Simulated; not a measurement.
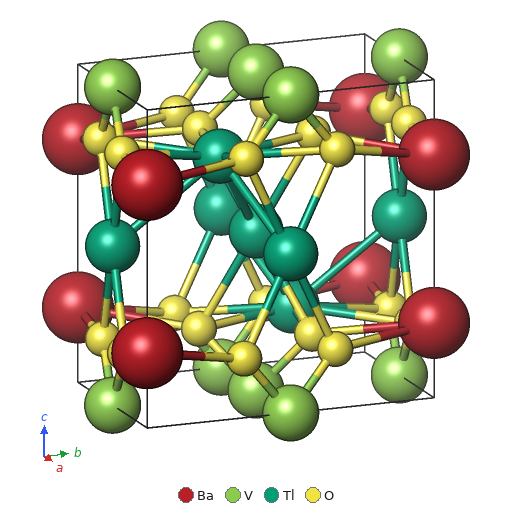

System: Ba₂Tl₅V₃O₁₂, space group P-3m1 (No. 164) (cell built by us, not taken from a database). The picture shows the conventional cell.

The given structure:
```
Ba V Tl O
1.0
     8.15421    0.00000    0.00000
    -4.07711    7.06176    0.00000
     0.00000    0.00000    6.92128
Ba V Tl O
2 3 5 12
Direct
  0.00000 0.00000 0.23552
  0.00000 0.00000 0.76448
  0.50000 0.00000 0.00000
  0.00000 0.50000 0.00000
  0.50000 0.50000 0.00000
  0.50000 0.00000 0.50000
  0.00000 0.50000 0.50000
  0.50000 0.50000 0.50000
  0.33333 0.66667 0.22489
  0.66667 0.33333 0.77511
  0.33890 0.34334 0.81444
  0.65666 0.99556 0.81444
  0.00444 0.66110 0.81444
  0.34334 0.33890 0.18556
  0.99556 0.65666 0.18556
  0.66110 0.00444 0.18556
  0.66110 0.65666 0.18556
  0.34334 0.00444 0.18556
  0.99556 0.33890 0.18556
  0.65666 0.66110 0.81444
  0.00444 0.34334 0.81444
  0.33890 0.99556 0.81444
```

Computed with an electronic-structure code: all-electron LAPW DFT, collinear spins; energies at scaled volumes of the given cell, shape and fractions fixed, counted from the fit's minimum, third-order Birch-Murnaghan fit. Level: PBE, collinear spin, no spin-orbit coupling.

k mesh 3×3×3; occupations Fermi–Dirac; smearing width 0.05 eV; potentials all electron LAPW, scalar relativistic; program settings basis error eV/atom 0.003.

Describe the result: the energy and pressure against volume. The volume takes the values 17.03, 17.39, 17.75, 18.12, 18.48, 18.84, 19.20 Å³/atom.

A third-order Birch–Murnaghan fit gives V0 = 18.14 Å³/atom, B0 = 88.1 GPa and B′ = 4.8. The energy is 21.20 meV/atom at volume 17.03 Å³/atom and 15.29 meV/atom at 19.20 Å³/atom; the lowest computed point is at volume 18.12 Å³/atom (0.01 meV/atom). The pressure falls from 6.49 GPa at volume 17.03 Å³/atom to −4.37 GPa at 19.20 Å³/atom, and changes sign near 18.14 Å³/atom.

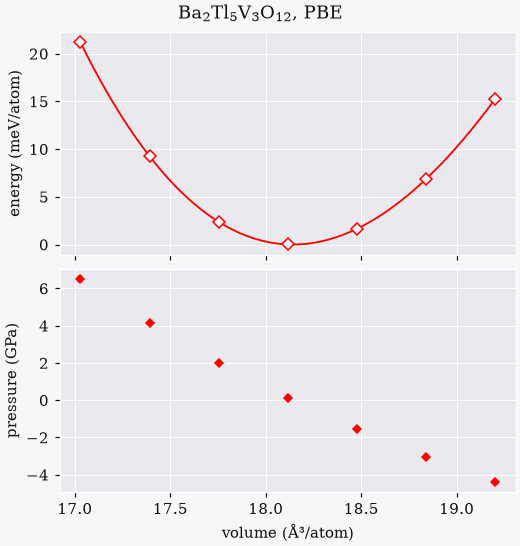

Keep in mind: spin-orbit coupling left out, heavy elements; the program warns: seeded moment not kept; shape and atomic fractions are frozen while scaling, which makes layered, chain and framework solids too stiff.

The PBE equation of state behind this (22 atoms in its input) took 78 min of wall time on 8 threads of AMD EPYC 7571. The host was shared, so the time is rough. The program was a development build.
